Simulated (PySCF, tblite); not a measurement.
# C₄H₇GeN₃O: geometry, infrared bands and NMR shifts

Aim: predict the infrared bands and NMR shifts of C₄H₇GeN₃O (`Cc1ncnnc1[O][GeH3]`).

Computed with tblite 0.8.0 and PySCF 2.14.0, with density-fitted response routines of our own, on a single molecule in the gas phase. Atoms count from 0, in the outputs and in this text.

## Step 1: The starting structure

16 atoms, charge 0, multiplicity 1; geometry from: force field or distance geometry start.

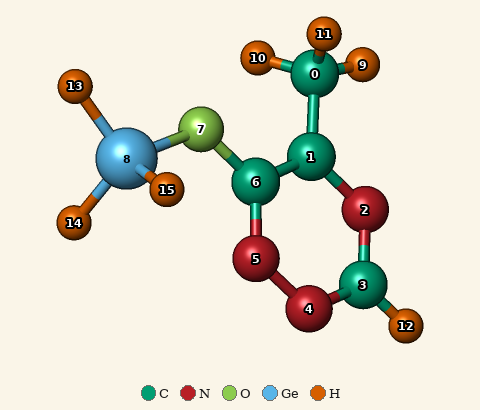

As it starts; carbon teal, nitrogen red, oxygen green, germanium blue, hydrogen orange, atoms numbered.

## Step 2: Geometry optimisation with GFN2-xTB

Job settings and geometry (Å):

```
{"job": {"kind": "relax", "xc": "GFN2-xTB", "basis": "xTB"}, "charge": 0, "multiplicity": 1}
C      0.827900     2.138200     0.006100
C      1.014200     0.663700    -0.075700
N      2.282400     0.148900    -0.190900
C      2.475800    -1.179400    -0.270800
N      1.414500    -2.032800    -0.193900
N      0.170100    -1.559600    -0.078100
C     -0.066900    -0.219200    -0.008000
O     -1.363700     0.272500     0.132000
Ge    -2.818900    -0.821200     0.214900
H      1.789600     2.668900    -0.053700
H      0.173400     2.473700    -0.835900
H      0.329900     2.404700     0.970900
H      3.473600    -1.578600    -0.354300
H     -4.099700     0.043400     0.355000
H     -2.915000    -1.656200    -1.079500
H     -2.694800    -1.758100     1.450500
```

On the command line:

```
OMP_NUM_THREADS=1 python probes_run.py task.json out
```

One launch serves the whole session: the jobs run in the order shown.

The log of the run:

```text
step      E/eV     max force
  0    -731.29196    3.252
  1    -731.57293    1.289
  2    -731.67525    1.103
  3    -731.75783    0.657
  4    -731.79435    0.568
  5    -731.82059    0.485
  6    -731.84668    0.455
  7    -731.87045    0.448
  8    -731.89649    0.399
  9    -731.91931    0.419
 10    -731.93415    0.321
 11    -731.94276    0.278
 12    -731.94840    0.213
 13    -731.95259    0.141
 14    -731.95611    0.156
 15    -731.95988    0.165
 16    -731.96442    0.211
 17    -731.96900    0.194
 18    -731.97260    0.163
 19    -731.97528    0.176
 20    -731.97792    0.167
 21    -731.98138    0.188
 22    -731.98588    0.178
 23    -731.99074    0.161
 24    -731.99487    0.159
 25    -731.99810    0.131
 26    -732.00097    0.117
 27    -732.00367    0.134
 28    -732.00586    0.109
 29    -732.00726    0.095
 30    -732.00825    0.090
 31    -732.00928    0.086
 32    -732.01049    0.108
 33    -732.01163    0.086
 34    -732.01245    0.061
 35    -732.01304    0.079
 36    -732.01366    0.086
 37    -732.01440    0.072
 38    -732.01516    0.077
 39    -732.01581    0.064
 40    -732.01642    0.068
 41    -732.01706    0.076
 42    -732.01763    0.069
 43    -732.01799    0.050
 44    -732.01817    0.040
 45    -732.01832    0.041
 46    -732.01851    0.037
 47    -732.01869    0.048
 48    -732.01884    0.036
 49    -732.01892    0.020
 50    -732.01896    0.016
 51    -732.01899    0.015
 52    -732.01902    0.014
 53    -732.01904    0.010
```

The steps of the relaxation: (not every step is listed)

| step | energy from step 0 (eV) | largest force (eV/Å) |
| --- | --- | --- |
| 0 | 0.0000 | 3.2521 |
| 1 | -0.2810 | 1.2888 |
| 2 | -0.3833 | 1.1029 |
| 3 | -0.4659 | 0.6573 |
| 4 | -0.5024 | 0.5680 |
| 5 | -0.5286 | 0.4851 |
| 6 | -0.5547 | 0.4550 |
| 7 | -0.5785 | 0.4480 |
| 8 | -0.6045 | 0.3988 |
| 12 | -0.6564 | 0.2130 |
| 16 | -0.6725 | 0.2115 |
| 20 | -0.6860 | 0.1670 |
| 24 | -0.7029 | 0.1588 |
| 28 | -0.7139 | 0.1090 |
| 32 | -0.7185 | 0.1083 |
| 36 | -0.7217 | 0.0862 |
| 40 | -0.7245 | 0.0684 |
| 44 | -0.7262 | 0.0404 |
| 48 | -0.7269 | 0.0358 |
| 49 | -0.7270 | 0.0197 |
| 50 | -0.7270 | 0.0161 |
| 51 | -0.7270 | 0.0152 |
| 52 | -0.7271 | 0.0142 |
| 53 | -0.7271 | 0.0102 |

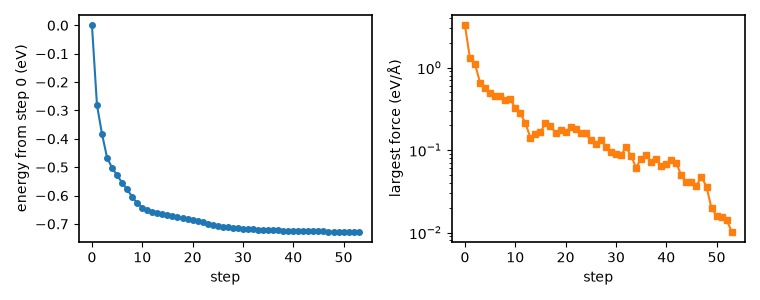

Energy and force, step by step.

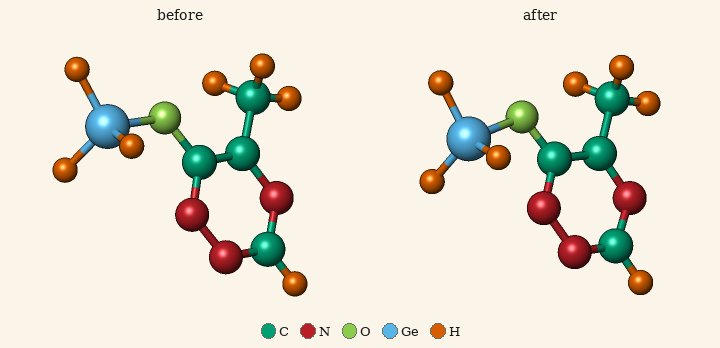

The geometry before (left) and after (right).

Distances of close pairs at the start and the end, largest changes first:

| bond | before (Å) | after (Å) | change (Å) |
| --- | --- | --- | --- |
| C6–O7 | 1.394 | 1.310 | -0.084 |
| Ge8–H15 | 1.556 | 1.489 | -0.066 |
| C1–N2 | 1.374 | 1.313 | -0.061 |
| C3–N4 | 1.364 | 1.307 | -0.057 |
| Ge8–H14 | 1.543 | 1.489 | -0.054 |
| Ge8–H13 | 1.552 | 1.498 | -0.053 |
| N5–C6 | 1.363 | 1.323 | -0.040 |
| C0–H10 | 1.118 | 1.089 | -0.029 |

The final coordinates are the input of the step that follows.

## Step 3: Infrared spectrum with GFN2-xTB

Job settings and geometry (Å):

```
{"job": {"kind": "ir", "xc": "GFN2-xTB", "basis": "xTB"}, "charge": 0, "multiplicity": 1}
C      0.873738     2.189869     0.004018
C      0.983347     0.710044    -0.060734
N      2.158496     0.138491    -0.184303
C      2.178743    -1.197205    -0.235290
N      1.137158    -1.984890    -0.173513
N     -0.050172    -1.438220    -0.049721
C     -0.167844    -0.122127     0.009218
O     -1.381616     0.355419     0.132841
Ge    -2.623564    -0.991718     0.191620
H      1.861577     2.634921    -0.064372
H      0.244857     2.547165    -0.810370
H      0.395027     2.481718     0.937881
H      3.145468    -1.668345    -0.336959
H     -3.833143    -0.118249     0.329450
H     -2.574507    -1.717838    -1.107648
H     -2.355164    -1.810091     1.406472
```

The log of the run:

```text
mode    cm-1     km/mol
  1      68.5      0.18
  2      90.9      2.06
  3     107.2      0.26
  4     110.3     11.80
  5     196.0      4.39
  6     237.7      0.01
  7     291.9      0.33
  8     365.4     39.98
  9     406.6      9.15
 10     497.6     16.54
 11     547.8      0.16
 12     567.4     45.65
 13     580.5     89.02
 14     586.2    145.25
 15     645.5     49.46
 16     728.6    198.54
 17     748.2      7.78
 18     780.7    118.83
 19     818.1      0.02
 20     822.0    140.04
 21     876.8      0.09
 22     921.6     14.80
 23     995.8     10.89
 24    1011.3     11.02
 25    1140.6     75.92
 26    1199.0     33.57
 27    1246.8     77.56
 28    1262.9     10.00
 29    1362.2     73.67
 30    1385.3      5.31
 31    1436.0    158.22
 32    1443.3     10.33
 33    1444.5    311.63
 34    1502.6     56.10
 35    1554.7      1.48
 36    1992.9     52.13
 37    2068.8    373.41
 38    2097.5    410.68
 39    3008.3      7.26
 40    3023.2      3.73
 41    3065.7      7.54
 42    3083.5     15.40
```

The strongest bands and the atoms that carry them (share of the mass-weighted mode):

| cm⁻¹ | km/mol | atoms |
| --- | --- | --- |
| 586 | 145.2 | H14 30 %, H15 30 %, O7 12 % |
| 729 | 198.5 | H13 44 %, H15 25 %, H14 25 % |
| 781 | 118.8 | H14 44 %, H15 44 % |
| 822 | 140.0 | H13 55 %, H14 22 %, H15 22 % |
| 1436 | 158.2 | C6 29 %, H11 18 %, H10 18 %, N5 12 % |
| 1444 | 311.6 | C6 27 %, H10 19 %, H11 17 % |
| 2069 | 373.4 | H13 43 %, H14 28 %, H15 27 % |
| 2098 | 410.7 | H15 49 %, H14 49 % |

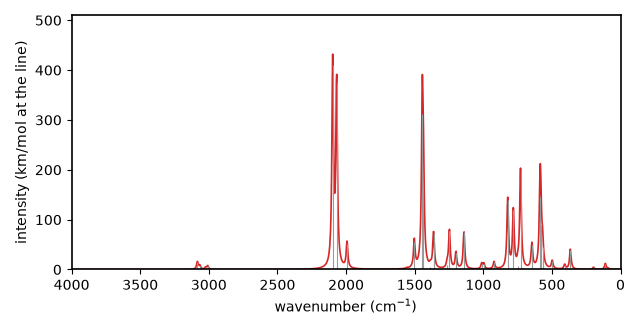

The infrared spectrum from these modes, unscaled. Lines are broadened to a width of 14 cm⁻¹ (Lorentzian).

## Step 4: Shielding tensors: PBE0/pcSseg-1

Settings changed since step 3:

```diff
@@ -1,2 +1,2 @@
-{"job": {"kind": "ir", "xc": "GFN2-xTB", "basis": "xTB"}, "charge": 0, "multiplicity": 1}
+{"job": {"kind": "nmr", "xc": "PBE0", "basis": "pcSseg-1"}, "charge": 0, "multiplicity": 1}
 C      0.873738     2.189869     0.004018
```

With the program's defaults for keys left out, this is: GIAO PBE0/pcSseg-1 NMR shielding, non-relativistic, gas phase.

The log of the run:

```text
coarse grid: 65984 points
cycle   1  E = -2471.9901278291  dE =  1.077e+00  |g| = 1.104e+00  |ddm| = 4.029e+00
cycle   2  E = -2471.8032217221  dE =  1.869e-01  |g| = 1.472e+00  |ddm| = 1.569e+00
cycle   3  E = -2472.1050128606  dE = -3.018e-01  |g| = 3.132e-01  |ddm| = 1.123e+00
cycle   4  E = -2472.1212933063  dE = -1.628e-02  |g| = 9.781e-02  |ddm| = 2.709e-01
cycle   5  E = -2472.1224623508  dE = -1.169e-03  |g| = 4.670e-02  |ddm| = 9.208e-02
cycle   6  E = -2472.1229493182  dE = -4.870e-04  |g| = 8.762e-03  |ddm| = 4.353e-02
cycle   7  E = -2472.1229644656  dE = -1.515e-05  |g| = 3.756e-03  |ddm| = 9.946e-03
cycle   8  E = -2472.1229673710  dE = -2.905e-06  |g| = 7.643e-04  |ddm| = 3.254e-03
final grid: 139664 points
cycle   9  E = -2472.1229900039  dE =  1.845e-07  |g| = 1.297e-03  |ddm| = 2.796e-03
cycle  10  E = -2472.1229890237  dE =  9.802e-07  |g| = 2.447e-03  |ddm| = 3.144e-03
cycle  11  E = -2472.1229903779  dE = -1.354e-06  |g| = 1.436e-04  |ddm| = 2.102e-03
cycle  12  E = -2472.1229903822  dE = -4.302e-09  |g| = 2.484e-05  |ddm| = 1.325e-04
cycle  13  E = -2472.1229903823  dE = -1.355e-10  |g| = 5.362e-06  |ddm| = 2.544e-05
converged SCF energy = -2472.1229903823

GIAO shielding tensors (ppm)
atom      isotropic    diamagn.    paramagn.     s11        s22        s33       span
  0 C      164.163     248.025     -83.861    149.761    156.617    186.112     36.351
  1 C       31.273     257.094    -225.821    -48.693     -1.360    143.873    192.566
  2 N      -77.572     331.667    -409.239   -346.215   -153.647    267.147    613.362
  3 C       29.624     252.052    -222.428    -79.952     42.850    125.974    205.926
  4 N     -142.954     321.967    -464.921   -474.559   -172.192    217.887    692.446
  5 N     -124.804     334.872    -459.677   -422.782   -144.925    193.294    616.077
  6 C       15.940     257.962    -242.022    -86.039     15.179    118.680    204.719
  7 O      200.237     404.517    -204.279    128.154    217.581    254.976    126.822
  8 Ge    1427.125    2755.735   -1328.610   1325.179   1364.212   1591.983    266.804
  9 H       29.090      28.386       0.704     24.383     27.535     35.351     10.968
 10 H       28.967      29.361      -0.394     24.396     28.648     33.858      9.462
 11 H       28.967      29.367      -0.400     24.389     28.659     33.852      9.463
 12 H       22.295      28.483      -6.188     18.728     22.382     25.774      7.046
 13 H       26.817      28.831      -2.014     19.823     22.787     37.842     18.019
 14 H       26.219      29.056      -2.838     19.694     21.809     37.153     17.459
 15 H       26.221      29.059      -2.838     19.697     21.809     37.156     17.459
```

Wall time 2.5 min (1 thread of AMD EPYC, shared host); peak memory 1 GiB.

The references, computed at this level on geometries of the same kind, shield at (ppm): 1H TMS 31.72, 13C TMS 186.9, 15N NH3 267.7, 17O H2O 336.1, 73Ge GeMe4 1331. Their shielding less the atom's gives the shift. The references are single molecules in the gas phase, so shifts against H2O, NH3, PH3, H3PO4 or CFCl3 are not on the usual liquid scales and can be off by tens of ppm. Atoms listed in one row are averaged.

| atoms | environment | σ (ppm) | δ (ppm) |
| --- | --- | --- | --- |
| C6 | aromatic carbon bearing oxygen | 15.9 | 171.0 |
| C3 | aromatic CH between two ring heteroatoms | 29.6 | 157.3 |
| C1 | substituted aromatic carbon next to a ring nitrogen | 31.3 | 155.7 |
| C0 | methyl carbon on an aromatic ring | 164.2 | 22.8 |
| H12 | hydrogen on an aromatic CH between two ring heteroatoms | 22.29 | 9.42 |
| H13, H14, H15 | hydrogen on a germanium bonded to O | 26.42 | 5.30 |
| H9, H10, H11 | hydrogen on a methyl carbon on an aromatic ring | 29.01 | 2.71 |
| N4 | pyridine-type ring nitrogen | -143.0 | 410.7 |
| N5 | pyridine-type ring nitrogen | -124.8 | 392.5 |
| N2 | pyridine-type ring nitrogen | -77.6 | 345.3 |
| O7 | oxygen bonded to C, Ge | 200.2 | 135.8 |
| Ge8 | germanium bonded to O, 3 H | 1427 | -96 |

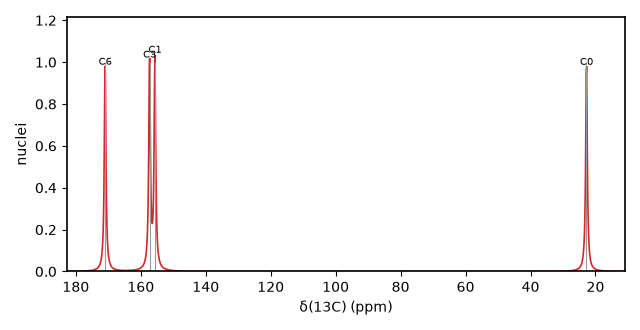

13C lines at the computed shifts, without couplings. Lines are broadened to a width of 0.59 ppm (Lorentzian).

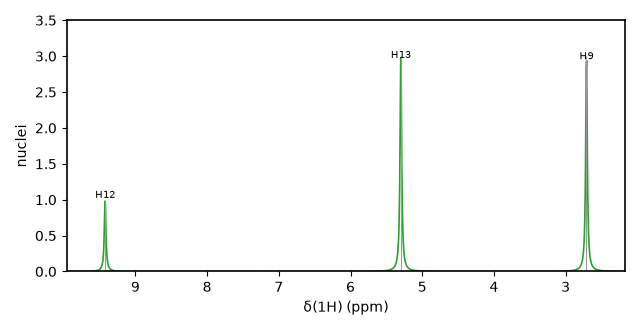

1H lines at the computed shifts, without couplings. Lines are broadened to a width of 0.03 ppm (Lorentzian).

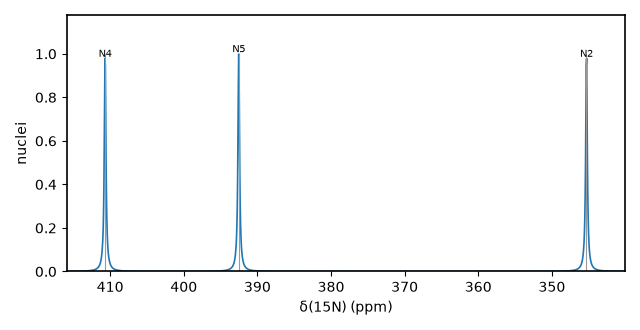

15N lines at the computed shifts, without couplings. Lines are broadened to a width of 0.26 ppm (Lorentzian).

Charges from the same density, by scheme (e):

| atoms | Mulliken | IAO | Hirshfeld | ESP fit |
| --- | --- | --- | --- | --- |
| C0 | -0.14 | -0.44 | -0.12 | -0.54 |
| C1 | 0.01 | 0.14 | 0.08 | 0.55 |
| N2 | -0.41 | -0.28 | -0.15 | -0.76 |
| C3 | 0.26 | 0.06 | 0.05 | 0.76 |
| N4 | -0.24 | -0.17 | -0.12 | -0.64 |
| N5 | -0.38 | -0.20 | -0.09 | -0.03 |
| C6 | 0.52 | 0.29 | 0.12 | 0.41 |
| O7 | -0.65 | -0.53 | -0.20 | -0.48 |
| Ge8 | 0.50 | 0.71 | 0.38 | 0.43 |

IAO charges:

C0 -0.44; C1 0.14; N2 -0.28; C3 0.06; N4 -0.17; N5 -0.20; C6 0.29; O7 -0.53; Ge8 0.71; H9 0.17; H10 0.17; H11 0.17; H12 0.17; H13 -0.11; H14 -0.08; H15 -0.08

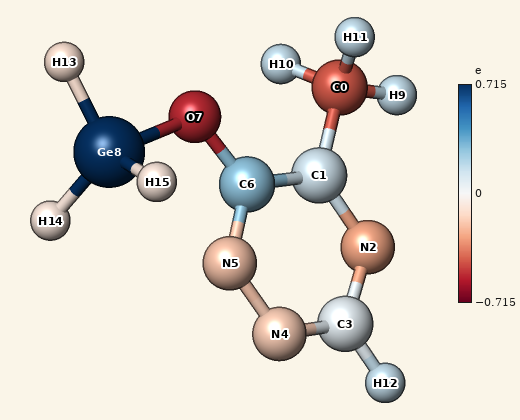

IAO charges, as colours on the atoms.

Mayer bond orders: C0–C1 1.06, C1–N2 1.57, N2–C3 1.36, C3–N4 1.55, N4–N5 1.31, N5–C6 1.36, C6–O7 1.09, O7–Ge8 0.67, C6–C1 1.11.

Ring of atoms C1, N2, C3, N4, N5, C6: NICS(0) -4.5, NICS(1) -10.2, NICS(1)zz -24.1 ppm (means of both faces).

The fields below are evaluated on a grid from the run's orbitals.

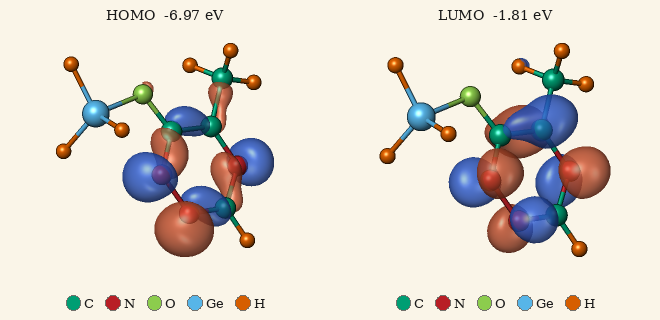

PBE0/pcSseg-1 orbitals near the gap, drawn at the value that encloses 70 % of each; the two colours are the two signs.

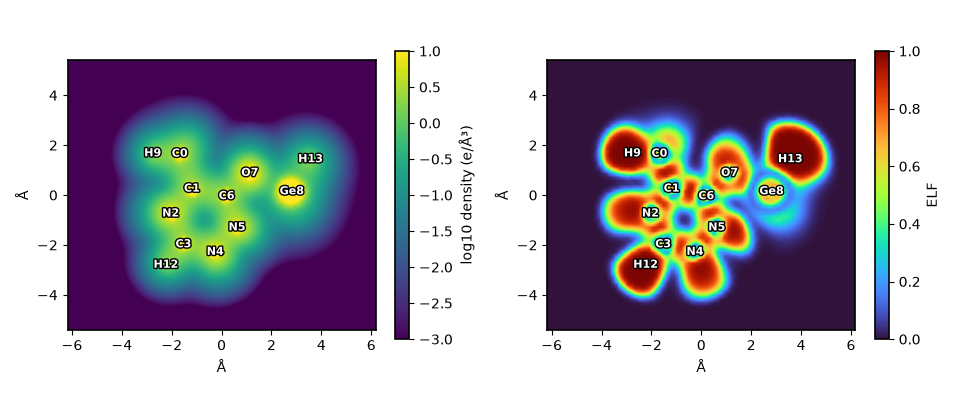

Density (left) and ELF (right) in a plane through or near 12 of the atoms.

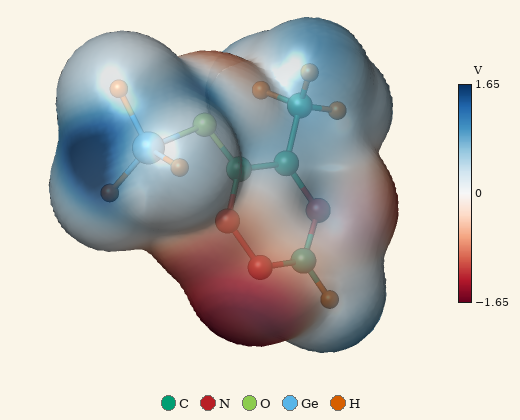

Electrostatic potential on the surface of density 0.002 e/bohr³; red is low, blue high. It runs from -1.65 V near N4 to 1.59 V near Ge8.

## Step 5: Results

| quantity | value |
| --- | --- |
| strongest single infrared mode (GFN2-xTB) | 2098 cm⁻¹, 411 km/mol |
| zero-point energy (GFN2-xTB) | 66.2 kcal/mol |
| 13C shifts against TMS (PBE0/pcSseg-1) | 171.0, 157.3, 155.7, 22.8 ppm |
| 1H shifts against TMS (PBE0/pcSseg-1, means over atoms taken as alike) | 9.42, 5.30, 2.71 ppm |
| 15N shifts against NH3 (PBE0/pcSseg-1) | 410.7, 392.5, 345.3 ppm |
| 17O shifts against H2O (PBE0/pcSseg-1) | 135.8 ppm |
| 73Ge shifts against GeMe4 (PBE0/pcSseg-1) | -96 ppm |
| surface potential, least and greatest | -1.65 V and 1.59 V |

In words: Over 53 steps the energy fell by 0.727 eV; of the close pairs, C6–O7 changed most, 1.394 to 1.310 Å. No mode is imaginary among the 42: a minimum at this level. The strongest single mode, at 2098 cm⁻¹, moves mainly H15 and H14. Unscaled tight-binding wavenumbers are off by several per cent, some by more. Its intensities can rank the bands wrongly. At PBE0/pcSseg-1: The widest tensor belongs to N4: span 692 ppm, with a paramagnetic part of -465 ppm. NICS(1)zz of -24 ppm above the planar ring from C1 marks a diatropic (aromatic) ring current. At PBE0/pcSseg-1, counted by nearest atom on the grid, the HOMO lies on N4 35 %; N5 22 %, the LUMO on C1 24 %; N2, N5 about 22 % each. Spin-orbit coupling is left out, which matters for shieldings and couplings at and beside the heavy atoms.
